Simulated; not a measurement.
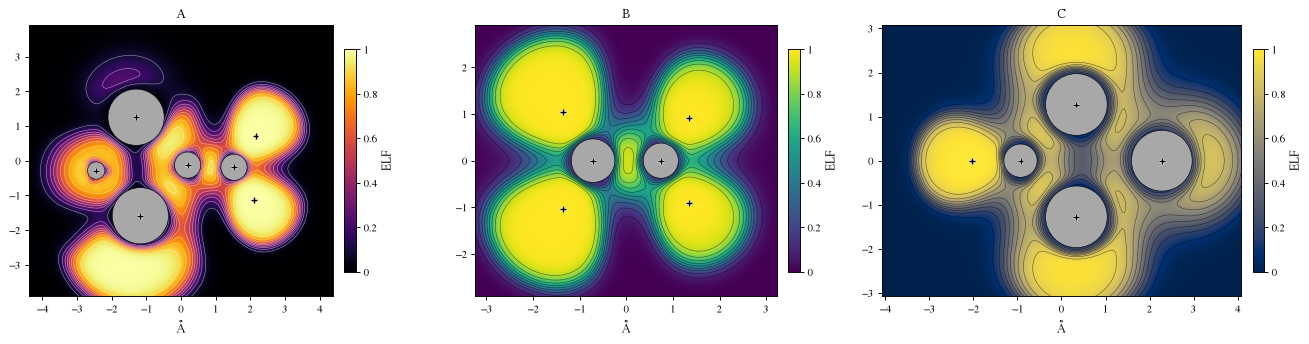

The electron localisation function of 3 systems, each on a plane through atoms (crosses mark nuclei in the plane; grey discs cover the cores).

Method: isolated molecule in a Gaussian basis; Kohn-Sham density functional theory, functional PBE0.

System 1: CHSeSi2 (charge +1), the molecular plane. Geometry: BLYP-D3(BJ)/def2-SVP.

```yaml
atoms:
  - { symbol: C, position_ang: [1.8141, 1.5858, 0.0018] }
  - { symbol: Se, position_ang: [-0.7772, 1.9047, -1.8570] }
  - { symbol: Si, position_ang: [0.2839, 0.6678, -0.2067] }
  - { symbol: Si, position_ang: [1.2958, 2.7560, -1.2591] }
  - { symbol: H, position_ang: [2.7033, 1.4765, 0.6396] }
```

System 2: CH4B (SMILES [BH2-]=C) (charge −1), the molecular plane. Geometry: r2SCAN-D4/def2-TZVPD; the highest occupied orbital lies above zero, a sign that basis and functional describe the outermost electron poorly.

```yaml
atoms:
  - { symbol: C, position_ang: [-0.7385, 0.0953, -0.8363] }
  - { symbol: B, position_ang: [-0.3387, 1.3430, -1.4646] }
  - { symbol: H, position_ang: [0.6247, 1.9922, -1.0723] }
  - { symbol: H, position_ang: [-0.2189, -0.3501, 0.0182] }
  - { symbol: H, position_ang: [-0.9427, 1.8151, -2.4215] }
  - { symbol: H, position_ang: [-1.5931, -0.5053, -1.1643] }
```

System 3: C2H4Al2F (doublet), the plane of atoms C1, Al4 and F5. Geometry: r2SCAN-D4/def2-SVP.

```xyz
9

C    -0.7989    0.4418    0.9588
C    -1.3091   -0.7322    0.5671
Al    0.7794    1.6496    0.5693
Al   -1.4584    1.7467    2.3161
F    -0.0129    2.7741    1.9070
H     2.1636    1.1728    1.1948
H     0.6750    2.4795   -0.7853
H    -0.8171   -1.3441   -0.2072
H    -2.2333   -1.1720    0.9717
```

Match each panel to its system.

Answer. Panel A is system 3, C2H4Al2F: the plane holds C, Al, F and H. C–C (1.34 Å): the ELF peaks at about 0.90 between the atoms; a multiple bond. Panel B is system 2, CH4B: the plane holds C, B and H. C–B (1.45 Å): the ELF peaks at about 0.95 between the atoms (localised, covalent bonding). Panel C is system 1, CHSeSi2: the plane holds C, Se, Si and H. C–Si (1.80 Å): the ELF peaks at about 0.85 between the atoms (a shared electron pair).

Timing: 3 timed runs behind this (inputs of 5 to 9 atoms) needed 1 to 17 s of wall time each, on 2 threads of Arm Neoverse V1 or Arm Neoverse V2. Launch command: `dft run input.yaml --threads 2 --pin off --max-ram 4350MiB --events-out events.jsonl --progress --plain --runs-dir runs`. The hosts were shared, so the times are rough. The program was a development build.
